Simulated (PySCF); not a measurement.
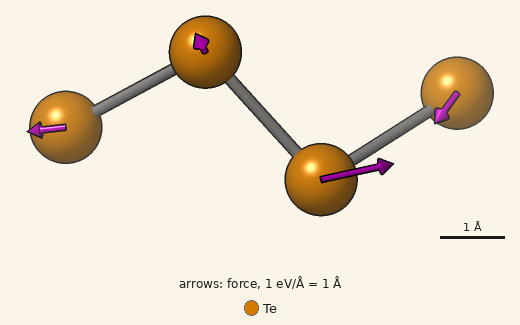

Starting geometry of Te$_{4}$ (charge −2) with the computed forces as purple arrows. The picture is a ball-and-stick view, seen face on.

The start comes from GFN2-xTB. Its atoms were then displaced at random by about 0.03 Å.

Level of theory: PBE0-D3(BJ)/def2-SVP geometry optimisation, gas phase (PySCF). 

What follows when this structure is relaxed?

Answer. It isn't relaxed: the largest force vector, on a Te atom, is 1.26 eV/Å. The final displacements follow the starting forces only in part (cosine between the two patterns 0.46). A Te atom moves most after the best rigid fit: 0.37 Å. Near-neighbour distances that change, for instance: Te–Te 2.879 → 2.752 Å, Te–Te 2.720 → 2.803 Å, Te–Te 2.699 → 2.752 Å. Bond angles that change, for instance: Te–Te–Te 100.4° → 116.0°, Te–Te–Te 101.4° → 116.0°. Among other motions, groups turn about Te–Te by about 25°. The energy falls by 0.249 eV in 7 geometry steps. Cost: 57 s on 1 thread of Arm Neoverse V2, with other jobs on the host.

Limits of the set-up: the basis has no diffuse functions, which an anion needs.
